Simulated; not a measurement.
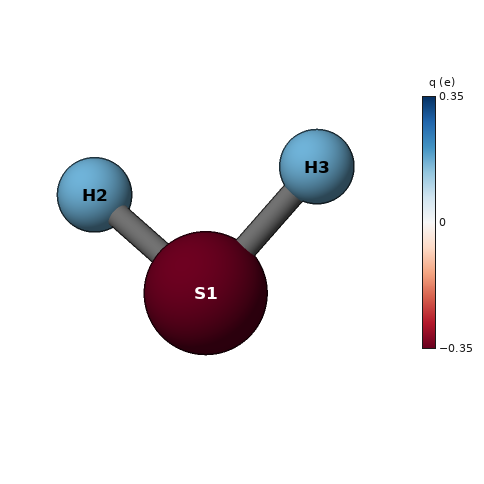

Atoms are coloured by their Mulliken charges. The computed structure is the end point of a PBE0-D4/def2-TZVP optimisation. No frequency run is at hand to confirm it as a minimum. Method: RKS PBE0-D4/def2-TZVP.

List the Mulliken charges.

| atom | value (e) |
| --- | --- |
| S1 | −0.35 |
| H2 | 0.17 |
| H3 | 0.17 |

Mulliken values depend strongly on the basis set and can even reverse the polarity of a bond.

The PBE0-D4/def2-TZVP relaxation behind this (3 atoms in its input) took 0.5 s (wall time) on 4 threads of Intel Xeon Platinum 8581C. The host was shared, so the time is rough. The program was a development build.
